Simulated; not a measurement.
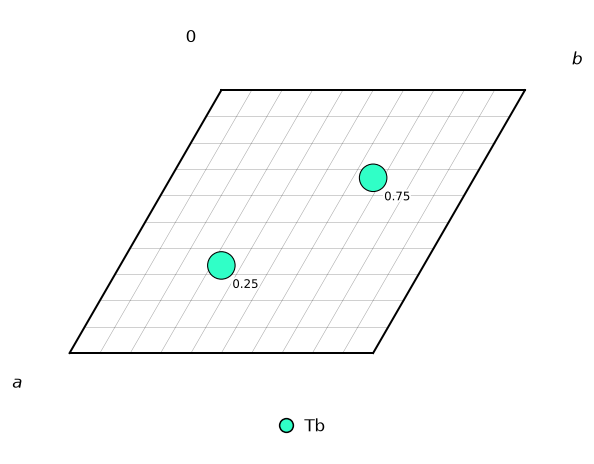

Plan of a unit cell projected along c (a down the page, b across); the numbers are heights as fractions of c, and atoms on the cell's edges are repeated. The grid marks tenths of a and b. Source: the end point of a relaxation at fixed volume with DFT r2SCAN, scalar-relativistic, plane waves, PAW. Geometry calculated from the standardised cell; symmetry tolerance 0.002 Å.

a = 3.605 Å, b = 3.605 Å, c = 5.740 Å, α = 90.00°, β = 90.00°, γ = 120.00°.

**What does the cell contain?**

2 Tb: Tb, Z = 2.

**Which space group?**

No. 194, P6₃/mmc, primitive hexagonal.

**Give the fractional coordinates of all atoms, to two places.**

```tsv
atom	x	y	z
Tb	0.33	0.67	0.75
Tb	0.67	0.33	0.25
```

A run of the r2SCAN fixed-volume relaxation behind this (2 atoms in its input) took 58 s of wall time on 8 threads (processor not recorded). The program was a development build.
